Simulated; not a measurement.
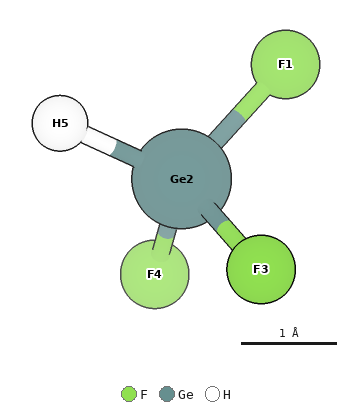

Fig. 1: The structure as given in the input (ball-and-stick view, seen at a tilt; atoms are numbered from 1 in the order of the input). Sticks mark near contacts.

GeHF3: geometry relaxation

System: GeHF3, SMILES [F][GeH]([F])[F].
Method: B3LYP/6-31G*, RKS.

The geometry comes from this level: PBE0-D4/def2-TZVP. Figures and captions count atoms from 1; the log counts them from 0 in places.

## The input
```yaml
crystal:
  periodic: [false, false, false]
  atoms:
    - symbol: F
      position_ang: [-0.249800, -0.734100, 1.483000]
    - symbol: Ge
      position_ang: [0.095600, -0.008700, -0.023300]
    - symbol: F
      position_ang: [-0.673100, 1.515700, -0.011300]
    - symbol: F
      position_ang: [-0.708100, -0.944000, -1.204000]
    - symbol: H
      position_ang: [1.585200, 0.097300, -0.285700]
basis:
  gaussian:
    orbitals: "6-31G*"
relax:
  f_tol: 0.002
output:
  orbitals: {seedname: orbitals}
hamiltonian:
  xc: {name: B3LYP}
magnetization:
  spin_polarized: false
```

Run on 1 thread of Arm Neoverse V1, 24 GiB of memory available, shared host.

Launched with:
```bash
dft run molecule.yaml --threads 1 --pin off --max-ram 3480MiB --events-out events.jsonl --progress --plain --runs-dir runs
```

## The program's output
```
The last accepted step is kept in runs//last_step.txt (removed where the run ends without a failure and the disk answers)
Functional definition: B3LYP
  name "B3LYP"
  parameter a0 = 0.2
  parameter ax = 0.72
  parameter ac = 0.81
  exchange = (1 - a0 - ax)*slater_x + ax*b88_x + a0*exact_x
  correlation = (1 - ac)*vwn_rpa_c + ac*lyp_c
795 factors; integrals over basis functions are off by at most 2.0e-4 eV
mean field evaluation 1: about -64676.8758 eV, gradient 5.4e1 eV
mean field evaluation 2: about -64668.0099 eV, gradient 9.6e1 eV
mean field evaluation 4: about -64681.1439 eV, gradient 7.5e-1 eV
mean field evaluation 8: about -64681.1578 eV, gradient 1.1e-2 eV
mean field -64681.15777796 eV, -2376.9887058766 hartree, gradient 3.3e-5 eV, S^2 0.000000; 0 other end points of the search recorded, 0 dependent functions left out
the calculation of the forces begins
reference -64681.15800237 eV, -2376.9887141237 hartree; 30, 30 occupied and 52, 52 virtual orbitals, 795 factors
relax step   1: F+E_penalty+E_count = -64681.15777796 eV  Δ(F+E_penalty+E_count) = +0.000e0 eV  max|allowed force component| = 3.827e-1 eV/Å  Δτ_max = 0.0000 Å  (22 SCF iters, accepted)
these checks for a lower state are left out or cut short: starts, cluster_reference, orbital_swaps, neighbouring_geometries, increment
795 factors; integrals over basis functions are off by at most 2.1e-4 eV
mean field evaluation 16: about -64681.1656 eV, gradient 9.4e-2 eV
mean field -64681.16556852 eV, -2376.9889921745 hartree, gradient 4.5e-5 eV, S^2 0.000000; 0 other end points of the search recorded, 0 dependent functions left out
the calculation of the forces begins
reference -64681.16579306 eV, -2376.9890004262 hartree; 30, 30 occupied and 52, 52 virtual orbitals, 795 factors
relax step   2: F+E_penalty+E_count = -64681.16556852 eV  Δ(F+E_penalty+E_count) = -7.791e-3 eV  max|allowed force component| = 1.596e-1 eV/Å  Δτ_max = 0.0090 Å  (24 SCF iters, accepted)
these checks for a lower state are left out or cut short: starts, cluster_reference, orbital_swaps, neighbouring_geometries, increment
795 factors; integrals over basis functions are off by at most 2.1e-4 eV
mean field -64681.16681874 eV, -2376.9890381191 hartree, gradient 4.3e-5 eV, S^2 0.000000; 0 other end points of the search recorded, 0 dependent functions left out
the calculation of the forces begins
reference -64681.16704335 eV, -2376.9890463735 hartree; 30, 30 occupied and 52, 52 virtual orbitals, 795 factors
relax step   3: F+E_penalty+E_count = -64681.16681874 eV  Δ(F+E_penalty+E_count) = -1.250e-3 eV  max|allowed force component| = 6.900e-2 eV/Å  Δτ_max = 0.0069 Å  (25 SCF iters, accepted)
these checks for a lower state are left out or cut short: starts, cluster_reference, orbital_swaps, neighbouring_geometries, increment
795 factors; integrals over basis functions are off by at most 2.1e-4 eV
mean field -64681.16698625 eV, -2376.9890442752 hartree, gradient 6.6e-6 eV, S^2 0.000000; 0 other end points of the search recorded, 0 dependent functions left out
the calculation of the forces begins
reference -64681.16721086 eV, -2376.9890525294 hartree; 30, 30 occupied and 52, 52 virtual orbitals, 795 factors
relax step   4: F+E_penalty+E_count = -64681.16698625 eV  Δ(F+E_penalty+E_count) = -1.675e-4 eV  max|allowed force component| = 2.995e-4 eV/Å  Δτ_max = 0.0038 Å  (21 SCF iters, accepted)
795 factors; integrals over basis functions are off by at most 2.1e-4 eV
mean field evaluation 32: about -64676.8402 eV, gradient 5.4e1 eV
```

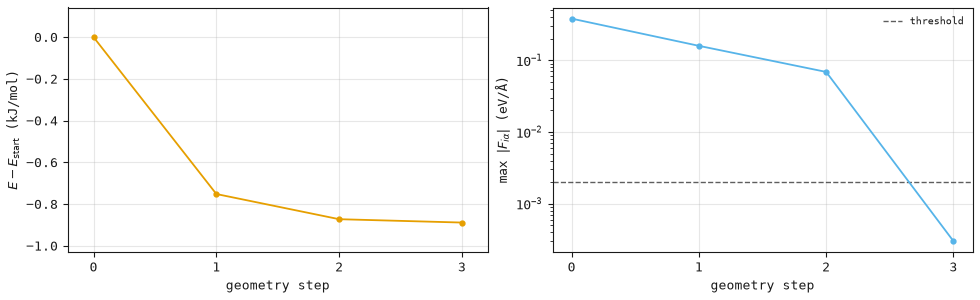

Fig. 2: Progress of the relaxation, step by step (the first geometry is step 0 here and step 1 in the log). The energy falls by 0.89 kJ/mol in 3 geometry steps. Largest force component: 0.38 eV/Å at the start, 0.0003 eV/Å at the end. The largest moves after the best rigid fit, 0.014 Å, are those of F1, F3 and F4. By element the largest moves are F 0.014 Å, H 0.008 Å, Ge 0.005 Å. Among the contacts that change: Ge2–H5 1.516 → 1.529 Å, F1–Ge2 1.707 → 1.719 Å. (Atoms are counted from 1 in the order of the input.)

```
mean field -64681.16698625 eV, -2376.9890442752 hartree, gradient 6.6e-6 eV, S^2 0.000000; 1 other end points of the search recorded, 0 dependent functions left out
the calculation of the forces begins
reference -64681.16721086 eV, -2376.9890525294 hartree; 30, 30 occupied and 52, 52 virtual orbitals, 795 factors
Total energy: -64681.16721086 eV, -2376.9890525294 hartree
Atom 0 at    -0.248224    -0.740407     1.495887 Å, force    -0.000190    -0.000028     0.000055 eV/Å
Atom 1 at     0.091092    -0.008988    -0.022548 Å, force     0.000273     0.000024    -0.000050 eV/Å
Atom 2 at    -0.675341     1.529922    -0.012028 Å, force    -0.000190     0.000011     0.000032 eV/Å
Atom 3 at    -0.710695    -0.952202    -1.215553 Å, force    -0.000193    -0.000030     0.000017 eV/Å
Atom 4 at     1.592968     0.097874    -0.287058 Å, force     0.000300     0.000023    -0.000055 eV/Å
Dipole moment:     0.475055     0.033799    -0.083663 e Å
```

## Trajectory as extended XYZ (Å, eV, eV/Å), 4 frames, from step=1 to step=4
```
5
Properties=species:S:1:pos:R:3:forces:R:3 step=1 energy=-64681.15778
F    -0.2498   -0.7341    1.4830   -0.0516  -0.1800   0.3724
Ge    0.0956   -0.0087   -0.0233    0.1467   0.0124  -0.0285
F    -0.6731    1.5157   -0.0113   -0.1564   0.3827  -0.0031
F    -0.7081   -0.9440   -1.2040   -0.1655  -0.2313  -0.3009
H     1.5852    0.0973   -0.2857    0.2268   0.0161  -0.0398
5
Properties=species:S:1:pos:R:3:forces:R:3 step=2 energy=-64681.16557
F    -0.2486   -0.7380    1.4910   -0.0289  -0.0759   0.1573
Ge    0.0910   -0.0090   -0.0225    0.1456   0.0113  -0.0269
F    -0.6743    1.5246   -0.0118   -0.0726   0.1596   0.0000
F    -0.7095   -0.9491   -1.2113   -0.0765  -0.0973  -0.1246
H     1.5912    0.0977   -0.2868    0.0324   0.0023  -0.0057
5
Properties=species:S:1:pos:R:3:forces:R:3 step=3 energy=-64681.16682
F    -0.2466   -0.7409    1.4970   -0.0030   0.0116  -0.0238
Ge    0.0909   -0.0090   -0.0225   -0.0690  -0.0050   0.0123
F    -0.6741    1.5315   -0.0124    0.0041  -0.0261   0.0014
F    -0.7095   -0.9529   -1.2170    0.0047   0.0150   0.0213
H     1.5893    0.0976   -0.2864    0.0632   0.0045  -0.0111
5
Properties=species:S:1:pos:R:3:forces:R:3 step=4 energy=-64681.16699
F    -0.2482   -0.7404    1.4959   -0.0002   0.0000   0.0001
Ge    0.0911   -0.0090   -0.0225    0.0003   0.0000  -0.0001
F    -0.6753    1.5299   -0.0120   -0.0002   0.0000   0.0000
F    -0.7107   -0.9522   -1.2156   -0.0002   0.0000   0.0000
H     1.5930    0.0979   -0.2871    0.0003   0.0000  -0.0001
```

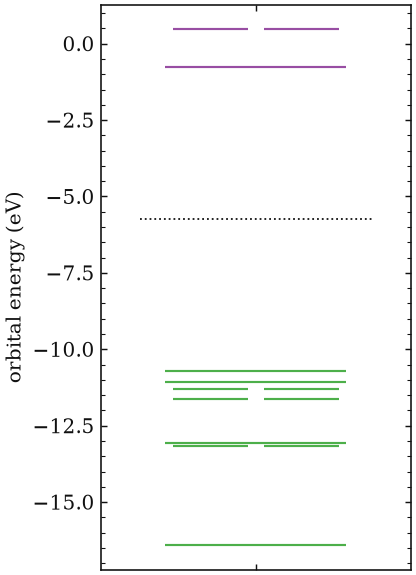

Fig. 3: Orbital energies near the frontier; the dotted line parts filled from empty levels, and levels within 0.02 eV of each other stand side by side. Highest filled −10.72 eV, lowest empty −0.76 eV, 9.96 eV apart.

## Results in brief

- outcome: converged
- total energy: −2376.989053 hartree
- basis functions: 82
- largest force: 0.000 eV/Å
- SCF solution under orbital rotations: stable
- HOMO: −10.72 eV
- LUMO: −0.76 eV
- dipole moment: 2.32 D
- wall time: 16 s
- peak memory: 0.16 GiB
